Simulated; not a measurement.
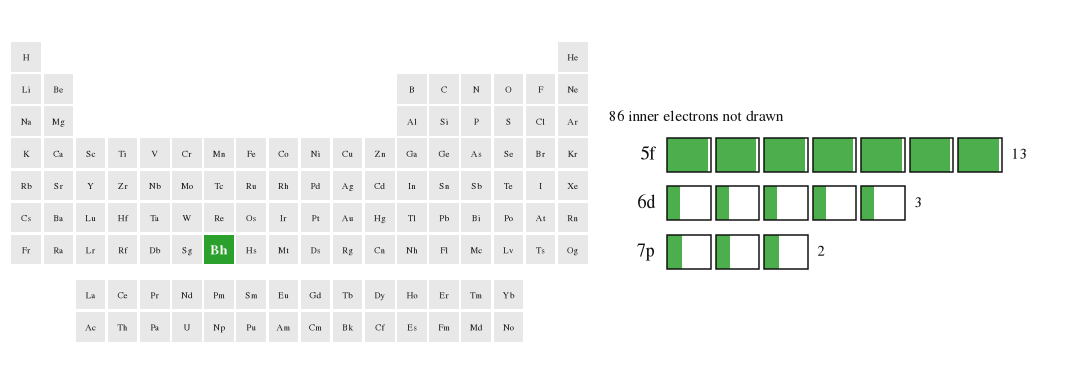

Fig. 1: Left, the place of bohrium in the periodic table; right, the outer shells as the input fills them: a box for each of the 2l + 1 orbitals, shaded by the share of the shell that is filled, with the electron count at the right.

# Run report: Bh³⁺, atomic calculation

System: the bohrium ion Bh³⁺ in the configuration [Rn] 5f13 6d3 7p2 (high spin).
Method: scalar-relativistic Kohn-Sham, PBE, spin-polarised, spherical densities, finite nucleus (the in-house radial solver).

## Log
```
1s      1   1.0000       -6244.04302730
2s      1   1.0000       -1244.41732216
2p      1   3.0000        -964.90133424
3s      1   1.0000        -330.22988823
3p      1   3.0000        -255.08861340
3d      1   5.0000        -204.85814929
4s      1   1.0000         -92.83970846
4p      1   3.0000         -68.46709068
4d      1   5.0000         -49.32754657
4f      1   7.0000         -30.88260818
5s      1   1.0000         -24.01581383
5p      1   3.0000         -16.02001131
5d      1   5.0000          -9.20860386
5f      1   7.0000          -2.94116115
6s      1   1.0000          -5.13460821
6p      1   3.0000          -3.08617854
6d      1   3.0000          -1.45401859
7p      1   2.0000          -0.92452972
1s      2   1.0000       -6244.04229104
2s      2   1.0000       -1244.41274110
2p      2   3.0000        -964.89681277
3s      2   1.0000        -330.22006860
3p      2   3.0000        -255.07789277
3d      2   5.0000        -204.84791182
4s      2   1.0000         -92.83074345
4p      2   3.0000         -68.45944499
4d      2   5.0000         -49.31868686
4f      2   7.0000         -30.87100300
5s      2   1.0000         -23.98474103
5p      2   3.0000         -15.98510154
5d      2   5.0000          -9.17127556
5f      2   6.0000          -2.89420404
6s      2   1.0000          -5.07313854
6p      2   3.0000          -3.00033210
6d      2   0.0000          -1.34418852
7p      2   0.0000          -0.80680364
Etot -41475.67331802287
Ekin 52898.94421883019
Encl -108583.26961866693
Eh 14832.132465270028
Exc -623.4803834561512
err 2.0781824384213073e-08
it 15
```

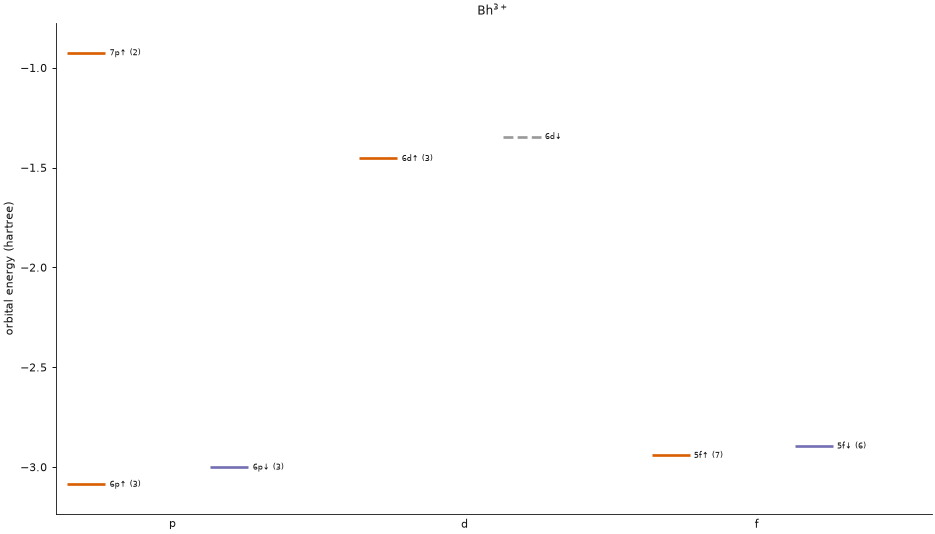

Fig. 2: The outer levels are drawn by angular momentum (occupations in brackets, up spins at the left of each column and down spins at the right, empty levels dashed). The highest occupied level is 7p up at −0.925 hartree. From the top down the occupied levels run 7p up (−0.925 hartree), 6d up (−1.45 hartree), 5f down (−2.89 hartree), 5f up (−2.94 hartree), 6p down (−3.00 hartree), 6p up (−3.09 hartree). The lowest empty level drawn is 6d down at −1.34 hartree. The largest exchange splitting (down less up) among the shells drawn in both spins is that of 6d, 0.110 hartree. The order isn't aufbau: the empty 6d down level lies under the highest occupied one.

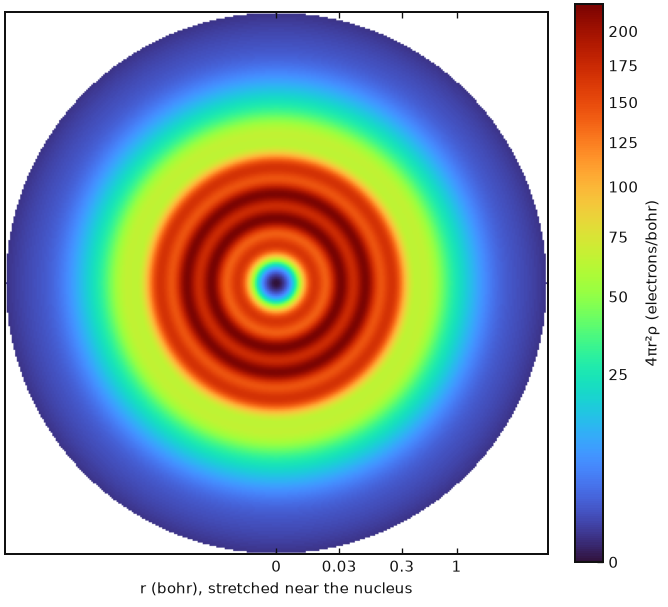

Fig. 3: The radial density 4πr²ρ as a disc about the nucleus, with the radius drawn as r to the power 0.3. There are 5 maxima, at r = 0.00600, 0.0335, 0.0964, 0.229 and 0.526 bohr, parted by minima at 0.0134, 0.0597, 0.166 and 0.448 bohr, inside which lie 1.8, 10.6, 30.3 and 63.1 electrons. The outermost maximum rises little above the minimum before it. The configuration has 7 principal shells, so not every shell has a maximum of its own.

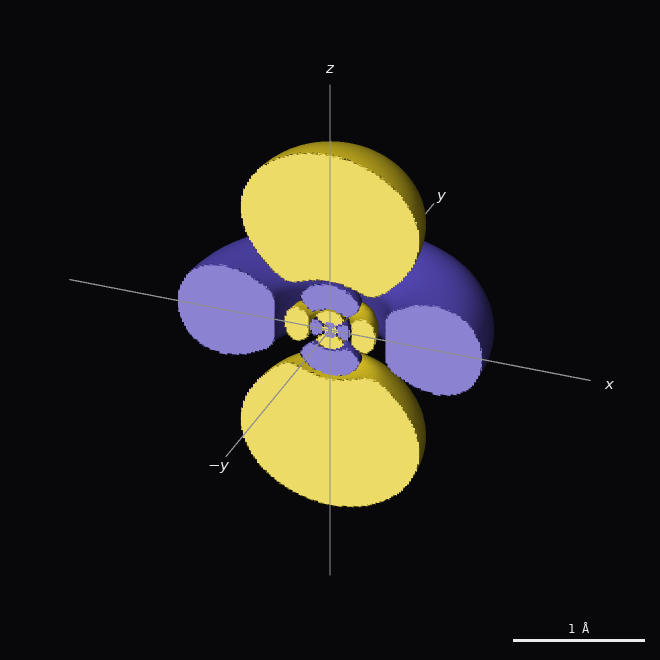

Fig. 4: The 6d(z²) orbital of down spin. The surface of constant |ψ| that holds about 85 % of the electron is drawn, yellow where ψ is positive and blue where it is negative, with the half in front of the xz plane cut away and the cut face painted. The radial function comes from the spherical calculation and is multiplied by a real spherical harmonic; the overall sign is chosen so that the largest lobe of P(r) is positive; at the scalar-relativistic level it is the large component. It has two nodal cones about z and 3 radial nodes, at r = 0.126, 0.324 and 0.775 bohr. The outermost maximum of P² lies at 1.51 bohr, ⟨r⟩ = 1.75 bohr, 90 % of the charge lies within 2.57 bohr, and the eigenvalue is −36.6 eV (the orbital is empty).

## Input
```
Z 107
configuration [Rn] 5f13 6d3 7p2
relativity scalar-relativistic
functional pbe,pbe
spin polarised
nucleus finite rms 5.9733 fm
c 137.035999084
```

Energies in input and log are in hartree, lengths in bohr (the nuclear radius in fm).

The run was one of a batch that the task file lists, launched with:
```bash
python <driver script> task.json out
```

## Key numbers

```tsv
quantity	value
outcome	converged
total energy	−41475.6733 hartree
kinetic energy	52898.9442 hartree
electron–nucleus energy	−108583.2696 hartree
Hartree energy	14832.1325 hartree
exchange–correlation energy	−623.480383 hartree
radius at density 0.001 e/bohr³	4.38 bohr
SCF iterations	15
hardware	1 CPU thread, shared host
```

The run behind this took 0.4 s (wall time) on one thread (processor not recorded).
